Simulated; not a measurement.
**Nudged elastic band, with input and output: AlN$_{2}$H$_{6}$F**

The run: nudged elastic band of AlN$_{2}$H$_{6}$F. Method and program: RKS PBE-D4/6-31G*.

It belongs to a series of runs on one base structure; here: band between the two ends.

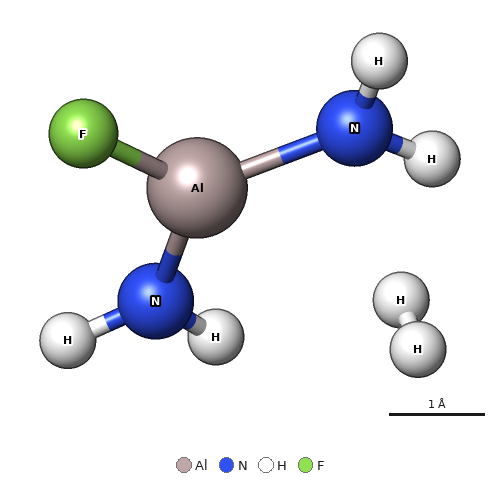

Fig. 1: The starting structure (ball-and-stick view, seen at a tilt). Sticks mark near contacts. Bond lengths as drawn: Al–F 1.67 Å, Al–N 1.78 Å, H–H 0.76 Å and H–N 1.02 Å.

## Input
```yaml
crystal:
  periodic: [false, false, false]
  atoms:
    - { symbol: Al, position_ang: [0.17492, 0.378356, 0.087131] }
    - { symbol: "N", position_ang: [0.136289, 0.098348, 1.84842] }
    - { symbol: H, position_ang: [-0.71906, 0.044614, 2.398321] }
    - { symbol: H, position_ang: [0.951342, -0.069822, 2.434997] }
    - { symbol: "N", position_ang: [1.691665, 0.530484, -0.833432] }
    - { symbol: H, position_ang: [2.627924, 0.509739, -0.434761] }
    - { symbol: H, position_ang: [1.733935, 0.629562, -1.845816] }
    - { symbol: F, position_ang: [-1.277753, 0.522511, -0.726839] }
    - { symbol: H, position_ang: [-0.110122, -3.232914, 1.381904] }
    - { symbol: H, position_ang: [-0.068239, -2.483178, 1.461476] }
basis:
  gaussian: { orbitals: "6-31G*" }
hamiltonian:
  xc: pbe
  dispersion: d4
neb:
  order_check: false
  images: 7
  f_tol: 0.05
  max_iterations: 60
  final_atoms:
    - { symbol: Al, position_ang: [0.14541042, -0.70439796, -0.10347746] }
    - { symbol: "N", position_ang: [0.06737427, -0.35822729, 1.93589039] }
    - { symbol: H, position_ang: [-0.73108238, 0.22885426, 2.20740624] }
    - { symbol: H, position_ang: [0.93944472, 0.15069279, 2.13689635] }
    - { symbol: "N", position_ang: [1.69785458, 0.204945, -0.44599468] }
    - { symbol: H, position_ang: [2.42112688, -0.29094581, -0.97245766] }
    - { symbol: H, position_ang: [1.6589715, 1.1607362, -0.80965873] }
    - { symbol: F, position_ang: [-1.31570457, 0.06259259, -0.49327721] }
    - { symbol: H, position_ang: [0.20904178, -2.31277688, -0.18738887] }
    - { symbol: H, position_ang: [0.0484638, -1.21377289, 2.50346263] }
  initial_path:
    images:
      - { positions_ang: [[0.17492, 0.378356, 0.087131], [0.136289, 0.098348, 1.84842], [-0.71906, 0.044614, 2.398321], [0.951342, -0.069822, 2.434997], [1.691665, 0.530484, -0.833432], [2.627924, 0.509739, -0.434761], [1.733935, 0.629562, -1.845816], [-1.277753, 0.522511, -0.726839], [-0.110122, -3.232914, 1.381904], [-0.068239, -2.483178, 1.461476]] }
      - { positions_ang: [[0.13451619, 0.29457505, 0.06861917], [0.09189553, 0.0409099, 1.95523941], [-0.77182861, -0.07731815, 2.4892217], [0.91902488, -0.02767713, 2.53775339], [1.69340015, 0.42734344, -0.8509801], [2.51426547, 0.18789125, -0.62955009], [1.83905098, 0.7358541, -1.65921938], [-1.31567653, 0.41875966, -0.76125996], [0.01599504, -2.85413325, 1.15512038], [0.02025791, -2.21850487, 1.46645649]] }
      - { positions_ang: [[0.09411237, 0.2107941, 0.05010734], [0.04750207, -0.01652819, 2.06205883], [-0.82459723, -0.19925031, 2.58012239], [0.88670776, 0.01446774, 2.64050978], [1.69513531, 0.32420288, -0.86852821], [2.40060693, -0.1339565, -0.82433917], [1.94416696, 0.8421462, -1.47262276], [-1.35360007, 0.31500832, -0.79568092], [0.14211208, -2.47535251, 0.92833675], [0.10875482, -1.95383173, 1.47143697]] }
      - { positions_ang: [[0.05370856, 0.12701315, 0.03159551], [0.0031086, -0.07396629, 2.16887824], [-0.87736584, -0.32118246, 2.67102309], [0.85439065, 0.0566126, 2.74326617], [1.69687046, 0.22106232, -0.88607631], [2.2869484, -0.45580425, -1.01912826], [2.04928294, 0.94843831, -1.28602614], [-1.3915236, 0.21125698, -0.83010188], [0.26822911, -2.09657176, 0.70155313], [0.19725172, -1.6891586, 1.47641746]] }
      - { positions_ang: [[0.01330474, 0.04323221, 0.01308368], [-0.04128487, -0.13140439, 2.27569766], [-0.93013445, -0.44311461, 2.76192379], [0.82207353, 0.09875747, 2.84602255], [1.69860562, 0.11792176, -0.90362442], [2.17328987, -0.777652, -1.21391735], [2.15439891, 1.05473041, -1.09942951], [-1.42944713, 0.10750564, -0.86452284], [0.39434615, -1.71779101, 0.4747695], [0.28574863, -1.42448547, 1.48139794]] }
      - { positions_ang: [[0.04633116, -0.14367534, -0.01605661], [-0.01412008, -0.18811011, 2.19074584], [-0.88037143, -0.27512239, 2.6232944], [0.85141633, 0.1117413, 2.668741], [1.69841786, 0.13967757, -0.78921698], [2.23524912, -0.65597545, -1.15355243], [2.03054206, 1.08123186, -1.02698682], [-1.40101149, 0.09627737, -0.77171143], [0.34802006, -1.86653748, 0.30922991], [0.22642742, -1.37180732, 1.73691411]] }
      - { positions_ang: [[0.07935758, -0.33058288, -0.04519689], [0.0130447, -0.24481584, 2.10579403], [-0.83060842, -0.10713018, 2.48466501], [0.88075912, 0.12472513, 2.49145945], [1.6982301, 0.16143338, -0.67480955], [2.29720837, -0.53429891, -1.0931875], [1.90668521, 1.10773331, -0.95454412], [-1.37257585, 0.08504911, -0.67890002], [0.30169397, -2.01528395, 0.14369032], [0.16710622, -1.31912918, 1.99243028]] }
      - { positions_ang: [[0.112384, -0.51749042, -0.07433717], [0.04020948, -0.30152157, 2.02084221], [-0.7808454, 0.06086204, 2.34603562], [0.91010192, 0.13770896, 2.3141779], [1.69804234, 0.18318919, -0.56040211], [2.35916762, -0.41262236, -1.03282258], [1.78282835, 1.13423475, -0.88210143], [-1.34414021, 0.07382085, -0.58608862], [0.25536788, -2.16403041, -0.02184928], [0.10778501, -1.26645103, 2.24794645]] }
      - { positions_ang: [[0.14541042, -0.70439796, -0.10347746], [0.06737427, -0.35822729, 1.93589039], [-0.73108238, 0.22885426, 2.20740624], [0.93944472, 0.15069279, 2.13689635], [1.69785458, 0.204945, -0.44599468], [2.42112688, -0.29094581, -0.97245766], [1.6589715, 1.1607362, -0.80965873], [-1.31570457, 0.06259259, -0.49327721], [0.20904178, -2.31277688, -0.18738887], [0.0484638, -1.21377289, 2.50346263]] }
```

Launched with:
```bash
dft run input.yaml --threads 1 --pin off --max-ram 2048MiB --backend cpu --events-out ev --progress --plain --runs-dir out
```

## What the program printed
```
Engine: dft, aarch64-unknown-linux-gnu
Functional definition: PBE
  parameter kappa = 0.804
  parameter beta = 0.06672455060314922
  exchange = pbe_x(kappa = kappa, mu = beta*pi^2/3)
  correlation = pbe_c(beta = beta)
968 factors; their error is unknown
mean field evaluation 1: about -12366.2224 eV, gradient 9.5e1 eV
mean field evaluation 2: about -12310.4776 eV, gradient 1.7e2 eV
mean field evaluation 4: about -12383.1165 eV, gradient 2.0e1 eV
mean field evaluation 8: about -12383.7588 eV, gradient 1.2e-1 eV
mean field evaluation 16: about -12383.7258 eV, gradient 5.7e-5 eV
mean field -12383.72576138 eV, -455.0935277397 hartree, gradient 5.7e-5 eV, S^2 0.000000; 0 other end points of the search recorded, 0 dependent functions left out
the calculation of the forces begins
reference -12383.72580732 eV, -455.0935294282 hartree; 21, 21 occupied and 55, 55 virtual orbitals, 968 factors
968 factors; their error is unknown
mean field evaluation 32: about -12384.3894 eV, gradient 5.4e-4 eV
mean field -12384.38943404 eV, -455.1179172602 hartree, gradient 1.4e-5 eV, S^2 0.000000; 0 other end points of the search recorded, 0 dependent functions left out
[... from here on the field's lines of each further geometry are left out, up to the last ...]
NEB iter   1: max|band force component| = 1.551e1 eV/Å  barrier→ = 3.2473 eV  barrier← = 3.9198 eV  Δτ_max = 0.2000 Å  (235 SCF iters)
NEB iter   2: max|band force component| = 2.307e0 eV/Å  barrier→ = 1.0101 eV  barrier← = 1.6826 eV  Δτ_max = 0.2000 Å  (222 SCF iters)
NEB iter   3: max|band force component| = 4.362e0 eV/Å  barrier→ = 0.9576 eV  barrier← = 1.6302 eV  Δτ_max = 0.1000 Å  (208 SCF iters)
NEB iter   4: max|band force component| = 8.114e-1 eV/Å  barrier→ = 0.5786 eV  barrier← = 1.2512 eV  Δτ_max = 0.1991 Å  (194 SCF iters)
NEB iter   5: max|band force component| = 6.524e-1 eV/Å  barrier→ = 0.5932 eV  barrier← = 1.2657 eV  Δτ_max = 0.1976 Å  (191 SCF iters)
NEB iter   6: max|band force component| = 5.359e-1 eV/Å  barrier→ = 0.5795 eV  barrier← = 1.2521 eV  Δτ_max = 0.0798 Å  (189 SCF iters)
NEB iter   7: max|band force component| = 1.111e0 eV/Å  barrier→ = 0.5052 eV  barrier← = 1.1777 eV  CI = image 5  Δτ_max = 0.2000 Å  (190 SCF iters)
NEB iter   8: max|band force component| = 7.303e-1 eV/Å  barrier→ = 0.7447 eV  barrier← = 1.4173 eV  CI = image 5  Δτ_max = 0.1983 Å  (192 SCF iters)
NEB iter   9: max|band force component| = 3.949e-1 eV/Å  barrier→ = 0.7022 eV  barrier← = 1.3747 eV  CI = image 5  Δτ_max = 0.1036 Å  (185 SCF iters)
NEB iter  10: max|band force component| = 2.811e-1 eV/Å  barrier→ = 0.6930 eV  barrier← = 1.3656 eV  CI = image 5  Δτ_max = 0.0869 Å  (190 SCF iters)
NEB iter  11: max|band force component| = 3.513e-1 eV/Å  barrier→ = 0.6906 eV  barrier← = 1.3631 eV  CI = image 5  Δτ_max = 0.0431 Å  (198 SCF iters)
NEB iter  12: max|band force component| = 9.004e-2 eV/Å  barrier→ = 0.6895 eV  barrier← = 1.3620 eV  CI = image 5  Δτ_max = 0.0358 Å  (197 SCF iters)
NEB iter  13: max|band force component| = 4.635e-2 eV/Å  barrier→ = 0.6888 eV  barrier← = 1.3613 eV  CI = image 5  Δτ_max = 0.0432 Å  (196 SCF iters)
NEB iter  14: max|band force component| = 5.223e-2 eV/Å  barrier→ = 0.6879 eV  barrier← = 1.3605 eV  CI = image 5  Δτ_max = 0.0860 Å  (27 SCF iters)
NEB iter  15: max|band force component| = 4.229e-2 eV/Å  barrier→ = 0.6873 eV  barrier← = 1.3598 eV  CI = image 5  Δτ_max = 0.0457 Å  (190 SCF iters)
NEB iter  16: max|band force component| = 5.422e-2 eV/Å  barrier→ = 0.6866 eV  barrier← = 1.3591 eV  CI = image 5  Δτ_max = 0.0861 Å  (26 SCF iters)
NEB iter  17: max|band force component| = 7.854e-2 eV/Å  barrier→ = 0.6860 eV  barrier← = 1.3586 eV  CI = image 5  Δτ_max = 0.0431 Å  (188 SCF iters)
NEB iter  18: max|band force component| = 5.344e-2 eV/Å  barrier→ = 0.6856 eV  barrier← = 1.3582 eV  CI = image 5  Δτ_max = 0.0431 Å  (191 SCF iters)
NEB iter  19: max|band force component| = 8.853e-2 eV/Å  barrier→ = 0.6857 eV  barrier← = 1.3582 eV  CI = image 5  Δτ_max = 0.0216 Å  (190 SCF iters)
the calculation of the forces begins
reference -12384.32170559 eV, -455.1154282856 hartree; 21, 21 occupied and 55, 55 virtual orbitals, 968 factors
968 factors; their error is unknown
mean field -12383.02977341 eV, -455.0679506536 hartree, gradient 9.4e-6 eV, S^2 0.000000; 1 other end points of the search recorded, 0 dependent functions left out
the calculation of the forces begins
reference -12383.02982094 eV, -455.0679524005 hartree; 21, 21 occupied and 55, 55 virtual orbitals, 968 factors
NEB iter  20: max|band force component| = 3.056e-2 eV/Å  barrier→ = 0.6853 eV  barrier← = 1.3579 eV  CI = image 5  Δτ_max = 0.0000 Å  (372 SCF iters)
```

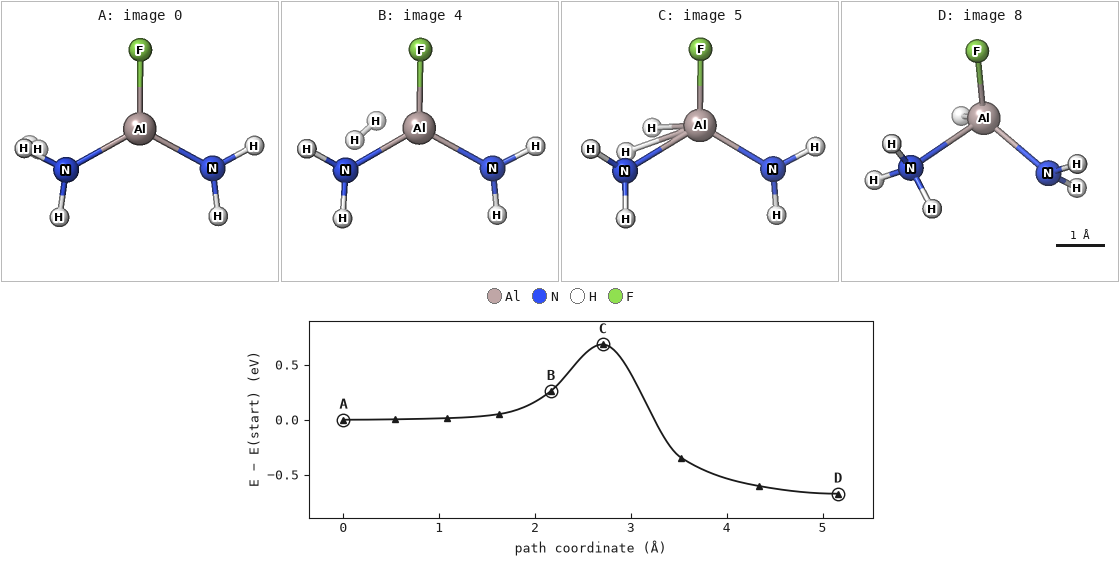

Fig. 2: Images of the last band (counted from 0; ball-and-stick, seen on its broad side) above the energy along the path; the line is a cubic interpolation that uses the forces. The highest image is number 5, 0.685 eV above the start and 1.358 eV above the end (the climbing image); the end lies 0.673 eV below the start. The path is 5.16 Å long. The band converged in 20 iterations.

```
Total energy: -12383.18356450 eV, -455.0736023721 hartree
Atom 0 at     0.135804    -0.187714     0.104700 Å, force    -0.007153    -0.008937     0.000163 eV/Å
Atom 1 at     0.118437    -0.325622     2.008202 Å, force     0.004374    -0.002630    -0.001045 eV/Å
Atom 2 at    -0.727052    -0.071235     2.529374 Å, force     0.001012    -0.003546     0.000343 eV/Å
Atom 3 at     0.944669    -0.125238     2.580919 Å, force     0.000379     0.000506    -0.000749 eV/Å
Atom 4 at     1.667038     0.339934    -0.663580 Å, force    -0.004950    -0.000484     0.002991 eV/Å
Atom 5 at     2.592302     0.068717    -0.331659 Å, force    -0.000002    -0.000035    -0.002361 eV/Å
Atom 6 at     1.711775     0.537548    -1.663537 Å, force     0.006190    -0.000055     0.000790 eV/Å
Atom 7 at    -1.326445     0.279643    -0.563492 Å, force     0.000517     0.001354     0.001147 eV/Å
Atom 8 at    -0.010831    -2.014409     0.424044 Å, force     0.006451    -0.001964    -0.005030 eV/Å
Atom 9 at     0.035203    -1.573924     1.346430 Å, force    -0.006817     0.015790     0.003751 eV/Å
Dipole moment:     0.428100    -0.058767     0.470099 e Å
this run last wrote the band of iteration 20 to [file]; this run last wrote the band within `neb.f_tol` of iteration 15 to [file]
```

## The last band as extended XYZ (Å, eV, eV/Å)
```
10
Properties=species:S:1:pos:R:3:forces:R:3 image=0 energy=-12383.86884
Al    0.1749    0.3784    0.0871   -0.0069   0.0101  -0.0011
N     0.1363    0.0983    1.8484    0.0005  -0.0067   0.0015
H    -0.7191    0.0446    2.3983    0.0030   0.0008  -0.0018
H     0.9513   -0.0698    2.4350   -0.0032   0.0003  -0.0009
N     1.6917    0.5305   -0.8334   -0.0012  -0.0023  -0.0070
H     2.6279    0.5097   -0.4348    0.0006  -0.0007   0.0003
H     1.7339    0.6296   -1.8458    0.0019   0.0009   0.0051
F    -1.2778    0.5225   -0.7268    0.0048  -0.0050   0.0030
H    -0.1101   -3.2329    1.3819   -0.0028   0.0048  -0.0002
H    -0.0682   -2.4832    1.4615    0.0033  -0.0021   0.0010
10
Properties=species:S:1:pos:R:3:forces:R:3 image=1 energy=-12383.86500
Al    0.1585    0.3176    0.1490    0.0022   0.0313  -0.0008
N     0.1295    0.1619    1.9259   -0.0007  -0.0102   0.0038
H    -0.7235    0.1214    2.4803   -0.0005  -0.0018  -0.0037
H     0.9496    0.0637    2.5212   -0.0001  -0.0040  -0.0045
N     1.6711    0.4447   -0.7825   -0.0147  -0.0015   0.0020
H     2.6078    0.4642   -0.3854    0.0096  -0.0001   0.0036
H     1.7102    0.4863   -1.7987    0.0040   0.0008  -0.0107
F    -1.2978    0.3826   -0.6687    0.0033  -0.0071   0.0006
H    -0.0524   -3.1089    1.0289    0.0003  -0.0065   0.0090
H    -0.0120   -2.4058    1.3014   -0.0034  -0.0009   0.0009
10
Properties=species:S:1:pos:R:3:forces:R:3 image=2 energy=-12383.85439
Al    0.1516    0.2597    0.2213   -0.0019  -0.0110  -0.0089
N     0.1216    0.1638    2.0024   -0.0033   0.0049   0.0086
H    -0.7341    0.1200    2.5524    0.0015   0.0046   0.0013
H     0.9388    0.1744    2.6090    0.0034  -0.0011  -0.0022
N     1.6603    0.3806   -0.7168    0.0314   0.0158  -0.0267
H     2.5999    0.4191   -0.3269   -0.0128   0.0045   0.0129
H     1.6955    0.4101   -1.7340   -0.0115   0.0012   0.0074
F    -1.3035    0.2447   -0.6011   -0.0003   0.0131  -0.0019
H    -0.0162   -2.9081    0.6365   -0.0011  -0.0222   0.0113
H     0.0269   -2.3366    1.1287   -0.0056  -0.0099  -0.0018
10
Properties=species:S:1:pos:R:3:forces:R:3 image=3 energy=-12383.81788
Al    0.1486    0.1664    0.2666    0.0073   0.0555  -0.0005
N     0.1139    0.0661    2.0507   -0.0023   0.0476   0.0047
H    -0.7467    0.0315    2.5940    0.0051   0.0127   0.0137
H     0.9235    0.1427    2.6625    0.0042   0.0276   0.0105
N     1.6577    0.2997   -0.6705   -0.0027   0.0036  -0.0049
H     2.6005    0.2581   -0.2893    0.0010   0.0242   0.0100
H     1.6849    0.4451   -1.6778    0.0006  -0.0158   0.0020
F    -1.3042    0.1895   -0.5612    0.0054   0.0151   0.0096
H     0.0176   -2.5391    0.3782   -0.0115  -0.0888  -0.0200
H     0.0451   -2.1323    1.0183   -0.0071  -0.0816  -0.0252
10
Properties=species:S:1:pos:R:3:forces:R:3 image=4 energy=-12383.60803
Al    0.1486    0.0248    0.2344    0.0001   0.3172   0.1781
N     0.1203   -0.1501    2.0359    0.0204   0.2482   0.0690
H    -0.7382   -0.0404    2.5742    0.0046   0.0605   0.0606
H     0.9363   -0.0356    2.6345    0.0043   0.1244   0.0553
N     1.6645    0.3024   -0.6606    0.0252  -0.0752  -0.0238
H     2.6010    0.1189   -0.3054    0.0043   0.0292   0.0222
H     1.7038    0.5290   -1.6529   -0.0286  -0.0388   0.0024
F    -1.3068    0.2353   -0.5632    0.0259  -0.0608   0.0181
H    -0.0111   -2.2001    0.3839   -0.0219  -0.2489  -0.0559
H     0.0224   -1.8564    1.0906   -0.0344  -0.3558  -0.3260
10
Properties=species:S:1:pos:R:3:forces:R:3 image=5 energy=-12383.18352
Al    0.1358   -0.1877    0.1047   -0.0072  -0.0089   0.0002
N     0.1184   -0.3256    2.0082    0.0044  -0.0026  -0.0010
H    -0.7271   -0.0712    2.5294    0.0010  -0.0035   0.0003
H     0.9447   -0.1252    2.5809    0.0004   0.0005  -0.0007
N     1.6670    0.3399   -0.6636   -0.0050  -0.0005   0.0030
H     2.5923    0.0687   -0.3317    0.0000   0.0000  -0.0024
H     1.7118    0.5375   -1.6635    0.0062  -0.0001   0.0008
F    -1.3264    0.2796   -0.5635    0.0005   0.0014   0.0011
H    -0.0108   -2.0144    0.4240    0.0065  -0.0020  -0.0050
H     0.0352   -1.5739    1.3464   -0.0068   0.0158   0.0038
10
Properties=species:S:1:pos:R:3:forces:R:3 image=6 energy=-12384.21372
Al    0.1272   -0.4375   -0.0760   -0.0033  -0.1850  -0.1505
N     0.1180   -0.3911    1.9863   -0.0018  -0.0588  -0.0119
H    -0.7233   -0.0209    2.4460    0.0045   0.0280  -0.0677
H     0.9465   -0.0772    2.5064    0.0026   0.0087  -0.0595
N     1.6504    0.3885   -0.6345   -0.0147   0.0347   0.0244
H     2.5669    0.0194   -0.3700   -0.0163  -0.0508  -0.0194
H     1.7019    0.6373   -1.6260    0.0063   0.0980   0.0482
F    -1.3195    0.2985   -0.5350    0.0150   0.0473   0.0307
H     0.0048   -2.0649    0.0931   -0.0048  -0.0326  -0.2860
H     0.0680   -1.4242    1.9812    0.0127   0.1106   0.4917
10
Properties=species:S:1:pos:R:3:forces:R:3 image=7 energy=-12384.47235
Al    0.1355   -0.5941   -0.1017    0.0066  -0.0286  -0.0135
N     0.1008   -0.4073    1.9629   -0.0051  -0.0056  -0.0077
H    -0.7307    0.0987    2.2923   -0.0014   0.0234  -0.0308
H     0.9357    0.0900    2.2977   -0.0008   0.0278  -0.0449
N     1.6608    0.3199   -0.5302    0.0000  -0.0189   0.0253
H     2.5428   -0.1949   -0.5867   -0.0038  -0.0483  -0.0452
H     1.6330    0.9527   -1.3333   -0.0095   0.0709   0.0674
F    -1.2987    0.2218   -0.4768    0.0050  -0.0047   0.0170
H     0.0759   -2.2105   -0.1254    0.0088  -0.0276  -0.0479
H     0.0858   -1.3486    2.3726    0.0001   0.0116   0.0803
10
Properties=species:S:1:pos:R:3:forces:R:3 image=8 energy=-12384.54137
Al    0.1454   -0.7044   -0.1035   -0.0122   0.0197  -0.0030
N     0.0674   -0.3582    1.9359    0.0052   0.0115   0.0288
H    -0.7311    0.2289    2.2074    0.0082  -0.0091  -0.0040
H     0.9394    0.1507    2.1369   -0.0219  -0.0174  -0.0105
N     1.6979    0.2049   -0.4460   -0.0029  -0.0010  -0.0059
H     2.4211   -0.2909   -0.9725    0.0035   0.0028  -0.0034
H     1.6590    1.1607   -0.8097    0.0038  -0.0055   0.0019
F    -1.3157    0.0626   -0.4933    0.0151  -0.0143   0.0009
H     0.2090   -2.3128   -0.1874   -0.0022   0.0043   0.0035
H     0.0485   -1.2138    2.5035    0.0033   0.0088  -0.0083
```

## Results in brief

- outcome: converged
- highest image above the start: 0.685 eV
- highest image above the end: 1.358 eV
- hardware: 1 thread of Arm Neoverse V1, 24 GiB of memory available, shared host
- wall time: 5.2 min
- peak memory: 0.12 GiB

## Notes

Whether the highest image is a saddle point, and of what order, was not checked.
